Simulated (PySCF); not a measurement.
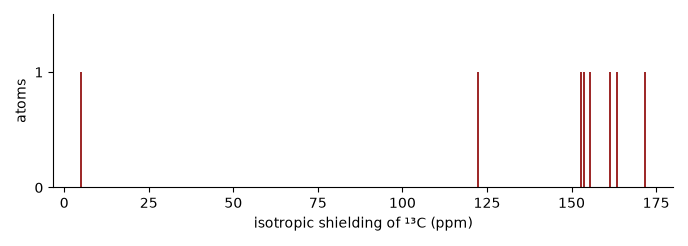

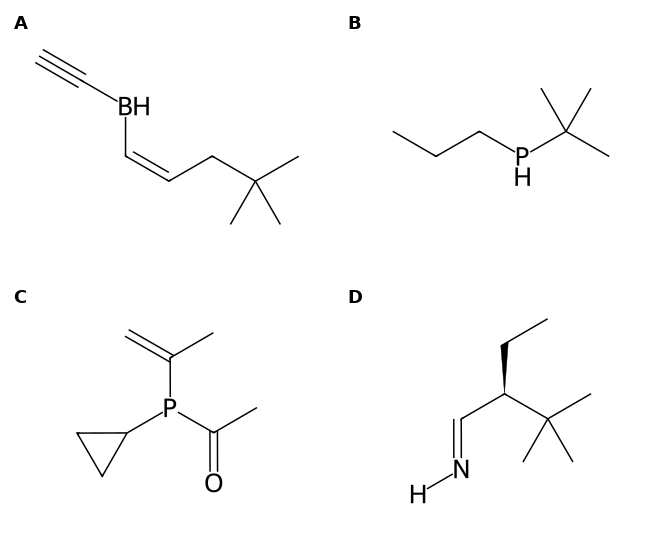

The sticks are computed shieldings of one of the molecules, for one fixed geometry (GFN2-xTB) with near-equal lines merged to their mean. Low shielding means a high chemical shift. Method: GIAO PBE0/pcSseg-1 NMR shielding, non-relativistic, gas phase (PySCF 2.14.0).

Question: Match the spectrum to a structure.

Answer: D, `[H]/N=C/[C@@H](CC)C(C)(C)C`. Its 8 C atoms give lines at 5.1, 122.4, 152.8, 153.7, 155.4, 161.5, 163.6, 171.7 ppm.

The geometry is semi-empirical. Around B, P such bond lengths and angles can be off by a tenth of an ångström or more and by several degrees, and values that hang on the shape move with them.

Cost: 4 timed runs behind this (PBE0/pcSseg-1 NMR shielding; inputs of 23 to 26 atoms) took 80 s to 1.8 min of wall time each, on one thread of Arm Neoverse N1. The hosts were shared with other jobs.
